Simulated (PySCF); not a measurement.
**Single-point calculation, with input and output: HCl**

- system: HCl
- method: RHF-CCSD(T), frozen core/def2-TZVPP, density fitting (PySCF 2.14.0)

The geometry comes from this level: PBE0-D4/def2-TZVP.

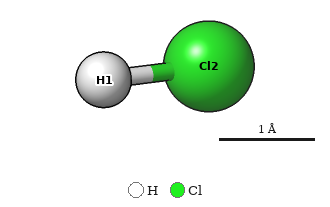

Fig. 1: The structure as given in the input (ball-and-stick view, seen at a tilt; atoms are numbered from 1 in the order of the input). Bond lengths as drawn: Cl–H 1.28 Å.

**The input**
```python
import json, numpy as np
from pyscf import gto, scf, dft, mp, cc
EV, BOHR = 27.211386245988, 0.529177210903
mol = gto.M(atom="""
H 1.004187 0.990949 1.268016
Cl -0.239933 1.269592 1.368268
""", basis="def2-tzvpp", charge=0, spin=0, max_memory=7225, verbose=0)
def mean_field(mol, dm=None):
    mf = scf.RHF(mol).density_fit()
    mf.conv_tol = 1e-9
    mf.kernel(dm0=dm)
    if not mf.converged: mf = mf.newton().run(mf.mo_coeff, mf.mo_occ)
    assert mf.converged
    return mf
def d4(mol):
    return 0.0, np.zeros((2, 3))
def energy_and_gradient(mol, dm=None):
    mf = mean_field(mol, dm); e, g = d4(mol)
    return mf, (mf.e_tot + e) * EV, (mf.nuc_grad_method().kernel()[:2] + g) * EV / BOHR
out = {}
mf = mean_field(mol); frozen = 5
print(f"Hartree-Fock energy {mf.e_tot * EV:.6f} eV")
m2 = mp.MP2(mf, frozen=frozen or None).run()
out.update(reference=mf.e_tot * EV, same_spin=m2.e_corr_ss * EV, opposite_spin=m2.e_corr_os * EV, energy=m2.e_tot * EV, converged=True, frozen=frozen)
print(f"MP2 correlation {m2.e_corr * EV:.6f} eV")
c = cc.CCSD(mf, frozen=frozen or None); c.conv_tol = 1e-7; c.max_cycle = 80; eris = c.ao2mo(); c.kernel(eris=eris); t = c.ccsd_t(eris=eris)
t1 = c.t1 if isinstance(c.t1, tuple) else (c.t1, c.t1); t2 = c.t2 if isinstance(c.t2, tuple) else (c.t2,)
T1 = np.sqrt(sum((a**2).sum() for a in t1) / 2 / (mol.nelectron - 2 * frozen))
print(f"CCSD correlation {c.e_corr * EV:.6f} eV, (T) {t * EV:.6f} eV, T1 diagnostic {T1:.4f}")
out.update(ccsd=c.e_corr * EV, triples=t * EV, t1=T1, largest_double=max(abs(a).max() for a in t2 if a.size), energy=(c.e_tot + t) * EV, converged=bool(c.converged))
out['triplet_stable'] = bool(mf.stability(internal=False, external=True, return_status=True)[3])
out['s2'] = mf.spin_square()[0]; out['nelec'] = mol.nelec
print(f"Total energy {out['energy']:.6f} eV, <S^2> {out['s2']:.4f}")
json.dump(out, open("out.json", "w"), default=float)
```

Run on 4 threads of AMD EPYC, 23 GiB of memory available, shared host.

Run as:
```bash
OMP_NUM_THREADS=4 python run.py
```

**Log**
```
Hartree-Fock energy -12519.933151 eV
MP2 correlation -5.533593 eV
CCSD correlation -6.116110 eV, (T) -0.216662 eV, T1 diagnostic 0.0059
Total energy -12526.265923 eV, <S^2> 0.0000
```

**Summary**

| quantity | value |
| --- | --- |
| outcome | converged |
| total energy | −12526.2659 eV |
| mean-field energy | −12519.9332 eV |
| CCSD correlation | −6.1161 eV |
| (T) correction | −0.2167 eV |
| T1 diagnostic | 0.006 |
| wall time | 1 s (CPU time 3 s) |
| peak memory | 0.13 GiB |
